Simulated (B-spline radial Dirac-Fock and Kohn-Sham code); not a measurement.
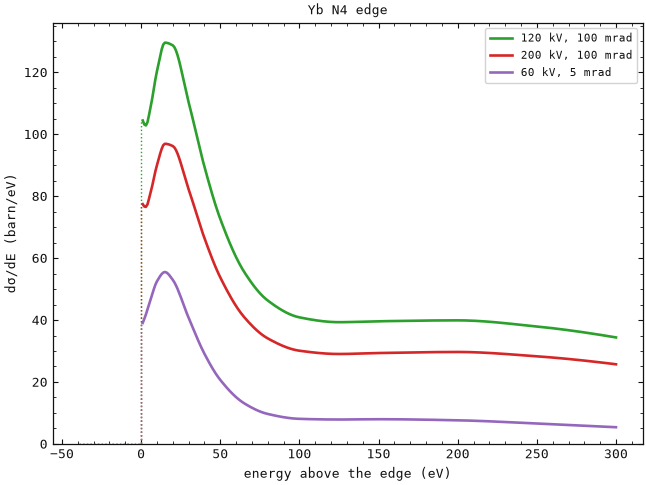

Energy-differential cross section of an inner-shell edge in electron energy loss, for the beam voltage and collection angle in the key. System: neutral Yb, N4 (4d3/2) edge at 191.2 eV. Level of theory: the first Born approximation on oscillator strengths in a Dirac–Hartree–Slater potential with a Latter tail, continuum alone (no white lines or fine structure); calculated with a radial B-spline solver.

What shape has the edge at 120 kV, 100 mrad?

Answer. A delayed maximum about 15 eV above the edge; the outgoing f wave must pass a centrifugal barrier.

What partial cross section goes with a 100 eV window at 120 kV, 100 mrad?

Answer. 7940 barn.
